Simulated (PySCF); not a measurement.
Frequency calculation, with input and output: CH5ClSi

CH5ClSi, computed with RKS PBE0-D4/def2-TZVP, density fitting (PySCF 2.14.0).

The geometry comes from this level: PBE0-D4/def2-TZVP.

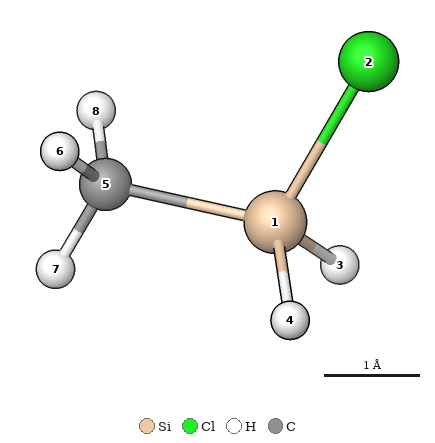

Fig. 1: The input geometry (ball-and-stick view, seen at a tilt; atoms are numbered from 1 in the order of the input). Bond lengths as drawn: Cl–Si 2.06 Å, C–H 1.09 Å, C–Si 1.86 Å and H–Si 1.48 Å.

**Summary**

- outcome: converged
- total energy: −21512.8040 eV
- hardware: 4 threads of Arm Neoverse V1, 23 GiB of memory available, shared host
- wall time: 2.3 min (CPU time 8.5 min)
- peak memory: 1.8 GiB

**Input**
```python
import json, numpy as np
from pyscf import gto, scf, dft, mp, cc
EV, BOHR = 27.211386245988, 0.529177210903
mol = gto.M(atom="""
Si -0.367801 -0.967029 -0.397463
Cl 1.621177 -1.371275 -0.761870
H -1.164327 -1.815449 -1.317116
H -0.646254 -1.361207 1.005103
C -0.699069 0.838542 -0.676779
H -0.092292 1.451382 -0.007254
H -1.753135 1.059082 -0.486437
H -0.468652 1.119308 -1.706381
""", basis="def2-tzvp", charge=0, spin=0, max_memory=8670, verbose=0)
def mean_field(mol, dm=None):
    mf = dft.RKS(mol, xc="pbe0").density_fit()
    mf.conv_tol = 1e-9; mf.grids.level = 4
    mf.kernel(dm0=dm)
    if not mf.converged: mf = mf.newton().run(mf.mo_coeff, mf.mo_occ)
    assert mf.converged
    return mf
def d4(mol):
    from pyscf.dispersion.dftd4 import DFTD4Dispersion
    real = gto.M(atom=[(mol.atom_pure_symbol(i), mol.atom_coord(i)) for i in range(8)], unit='B', charge=mol.charge, spin=None, basis='def2-svp', verbose=0)
    r = DFTD4Dispersion(real, xc="pbe0", atm=True).get_dispersion(grad=True); return r["energy"], r["gradient"]
def energy_and_gradient(mol, dm=None):
    mf = mean_field(mol, dm); e, g = d4(mol)
    return mf, (mf.e_tot + e) * EV, (mf.nuc_grad_method().kernel()[:8] + g) * EV / BOHR
out = {}
from pyscf.hessian import thermo
mf = mean_field(mol); n = mol.natm; h = mf.Hessian().kernel(); x0 = mol.atom_coords()
for i in range(n):
    for a in range(3):
        g = []
        for s in (1, -1):
            x = x0.copy(); x[i, a] += s * 0.005; g.append(d4(mol.set_geom_(x, unit='B', inplace=False))[1])
        h[i, :, a, :] += (g[0] - g[1]) / 0.01
for i in range(n): h[i, i] -= h[i].sum(0)  # translational sum rule: the analytic Hessian lacks the grid's response
w = thermo.harmonic_analysis(mol, h, imaginary_freq=False)['freq_wavenumber']; r = w[w > 0] * 1.239842e-4; T = [298.15, 498.15, 698.15, 898.15]
print("Vibrations: " + " ".join(f"{a:.2f}" for a in w) + f" cm⁻¹, zero-point energy {r.sum() / 2:.6f} eV")
A = [r.sum() / 2 + 8.617333e-5 * t * np.log(1 - np.exp(-r / 8.617333e-5 / t)).sum() for t in T]
out.update(energy=(mf.e_tot + d4(mol)[0]) * EV, converged=True, hessian=(h.transpose(0, 2, 1, 3).reshape(3 * n, -1) * EV / BOHR**2).round(5).tolist(), temperatures=T, free_energy=A)
out['s2'] = mf.spin_square()[0]; out['nelec'] = mol.nelec
print(f"Total energy {out['energy']:.6f} eV, <S^2> {out['s2']:.4f}")
json.dump(out, open("out.json", "w"), default=float)
```

Launch command:
```bash
OMP_NUM_THREADS=4 python run.py
```

**Log**
```
Vibrations: 165.40 198.09 491.34 528.08 678.17 699.04 754.91 882.93 910.03 958.63 1278.39 1442.34 1448.29 2234.76 2239.71 3052.11 3137.04 3148.71 cm⁻¹, zero-point energy 1.503183 eV
Total energy -21512.803960 eV, <S^2> 0.0000
```

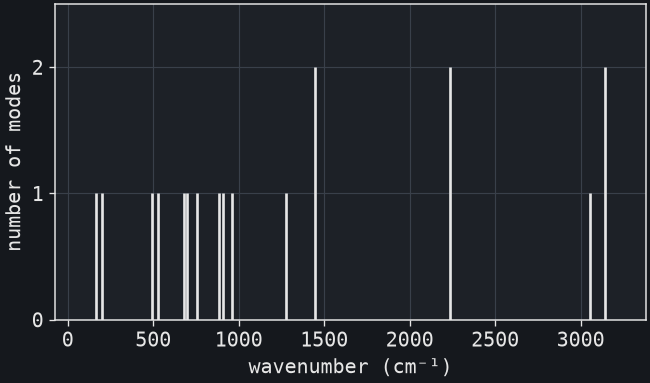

Fig. 2: Harmonic vibrational wavenumbers from the force constants; neighbouring modes closer than 14 cm⁻¹ are counted in one stick. 18 modes from 165 to 3149 cm⁻¹, none imaginary.
